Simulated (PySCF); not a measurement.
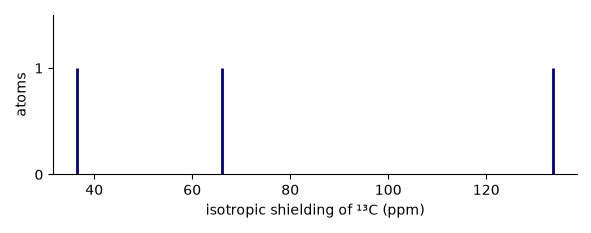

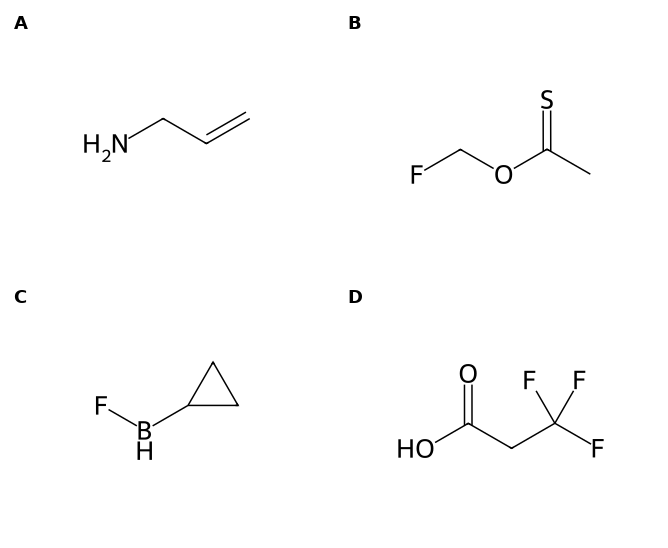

The sticks are computed shieldings of one of the molecules, for one fixed geometry (GFN2-xTB) with near-equal lines merged to their mean. Low shielding means a high chemical shift. Method: GIAO PBE0/pcSseg-1 NMR shielding, non-relativistic, gas phase (PySCF 2.14.0).

**Which molecule gives this pattern?**

A, `C=CCN`. Its 3 C atoms give lines at 36.5, 66.2, 133.6 ppm.

Cost: 4 timed runs behind this (PBE0/pcSseg-1 NMR shielding; inputs of 11 atoms) took 6.3 to 24 s of wall time each, on one thread (processor not recorded).
